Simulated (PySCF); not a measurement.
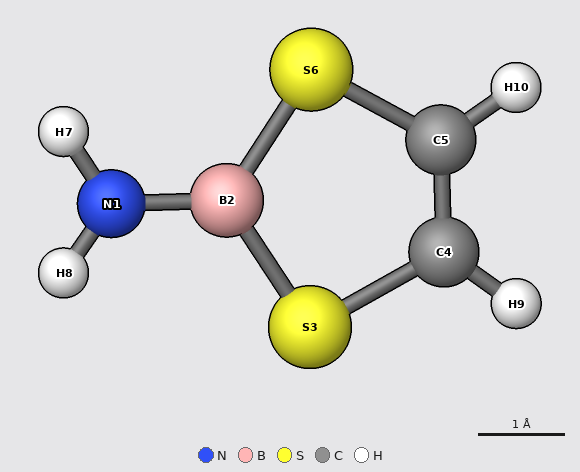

This is the input geometry for a relaxation of C2H4BNS2. A ball-and-stick model, seen face on.

The start comes from GFN2-xTB. Its atoms were then displaced at random by about 0.01 Å.

Level of theory: PBE0-D3(BJ)/def2-SVP geometry optimisation, gas phase in PySCF 2.14.0, density-fitted response routines.

```xyz
10

N    -2.1941    0.3538    0.0336
B    -0.8517    0.1395    0.0083
S    -0.1081   -1.3991    0.5908
C     1.5759   -0.8814    0.2356
C     1.7378    0.3161   -0.3015
S     0.3597    1.3543   -0.6098
H    -2.6222    1.2318   -0.2952
H    -2.8701   -0.2808    0.3651
H     2.3225   -1.5794    0.4883
H     2.7007    0.7241   -0.5362
```

Predict the outcome.

Answer. After 8 geometry steps the energy has fallen by 3.69 kcal/mol. The atom that moves furthest after the best rigid fit is N1 (0.052 Å). By element the largest moves are N 0.052 Å, H 0.045 Å, S 0.034 Å, C 0.024 Å, B 0.011 Å. Some distances before and after: S3–C4 1.797 → 1.747 Å, N1–B2 1.360 → 1.401 Å, C4–H9 1.053 → 1.092 Å, N1–H8 0.985 → 1.010 Å. Among the angles between lasting bonds that change: C5–C4–H9 127.7° → 123.7°, B2–N1–H8 125.6° → 123.0°, S3–C4–H9 115.2° → 117.6°.

The structure at the end:

```xyz
10

N    -2.2385    0.3807    0.0296
B    -0.8577    0.1471    0.0130
S    -0.0780   -1.3925    0.6063
C     1.5561   -0.8914    0.2440
C     1.7557    0.3245   -0.2927
S     0.3724    1.3459   -0.6036
H    -2.6555    1.2390   -0.3013
H    -2.9073   -0.2999    0.3605
H     2.3618   -1.5922    0.4714
H     2.7414    0.7177   -0.5481
```

After the run, drawn alike:

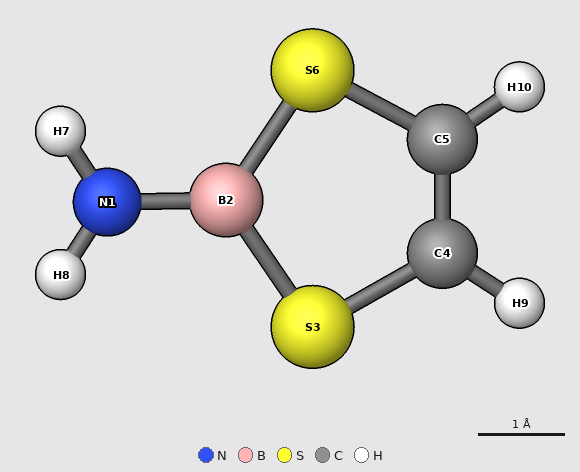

Run time: the PBE0-D3(BJ)/def2-SVP geometry optimisation behind this (10 atoms in its input) took 39 s of wall time on one thread of Arm Neoverse V2, with a peak memory of 0.46 GiB. The host was shared, so the time is rough.
